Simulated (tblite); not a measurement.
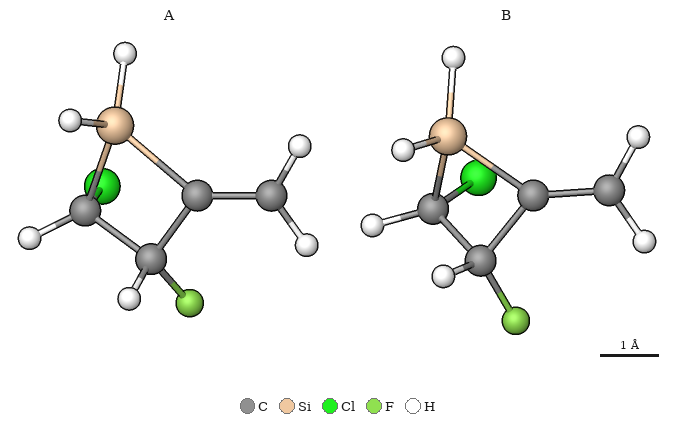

Two geometries of C₄H₆ClFSi, drawn at one scale. One is the start of a relaxation, the other its converged end. A ball-and-stick model, seen at a tilt.

Computed with GFN2-xTB geometry optimisation, gas phase (tblite). 

**Which one is relaxed?**

Structure A is the relaxed one. The atom that moves furthest after the best rigid fit is the Cl atom (0.71 Å). By element the largest moves are Cl 0.71 Å, H 0.64 Å, F 0.60 Å, C 0.30 Å, Si 0.22 Å. Among the contacts that change: C–Si 1.821 → 1.893 Å, C–Si 1.874 → 1.935 Å, C–H 1.136 → 1.099 Å, C–Cl 1.758 → 1.784 Å. Among the angles between lasting bonds that change: Si–C–H 111.4° → 124.2°, Cl–C–H 117.2° → 106.7°, F–C–H 115.2° → 106.1°. Among other motions, torsion angles change about C–C by about 20°. After 63 geometry steps the energy has fallen by 84.1 kJ/mol. Cost: 0.74 s on 1 thread of Arm Neoverse N1, with other jobs on the host.
